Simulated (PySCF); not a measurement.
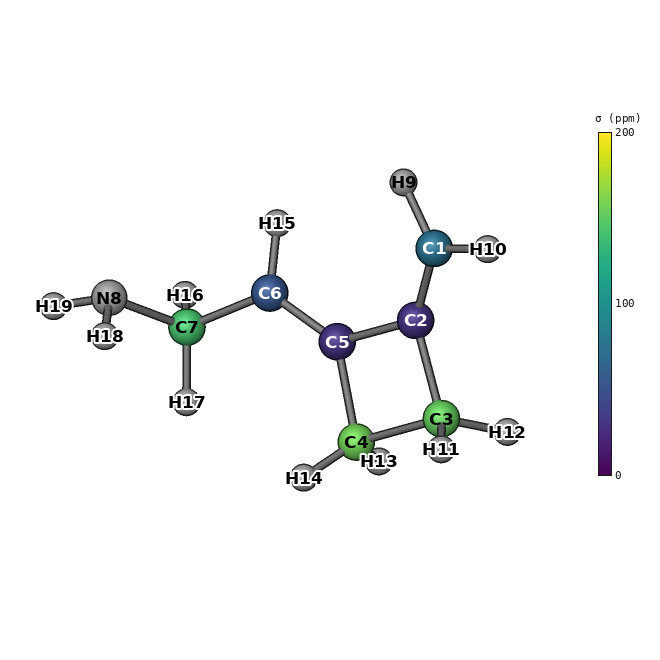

Atoms are coloured by their isotropic NMR shieldings (C only, the others grey). Geometry: a frame of a GFN2-xTB molecular-dynamics simulation, not a minimum. Properties computed with GIAO PBE0/pcSseg-1 NMR shielding, non-relativistic, gas phase (PySCF 2.14.0).

Q: Which C atom is the most shielded (lowest chemical shift)?

A: C4 (156.6 ppm).

Q: Which C atom is the least shielded (highest chemical shift)?

A: C5 (29.7 ppm).

Q: How wide is the range of C shifts?

A: 126.9 ppm.

Give the isotropic NMR shieldings of the C atoms atom by atom.

```csv
atom,σ (ppm)
C1,74.9
C2,29.8
C3,152.5
C4,156.6
C5,29.7
C6,54.3
C7,141.7
```

Cost: the PBE0/pcSseg-1 NMR shielding run behind this (19 atoms in its input) needed 61 s of wall time on one thread (processor not recorded).
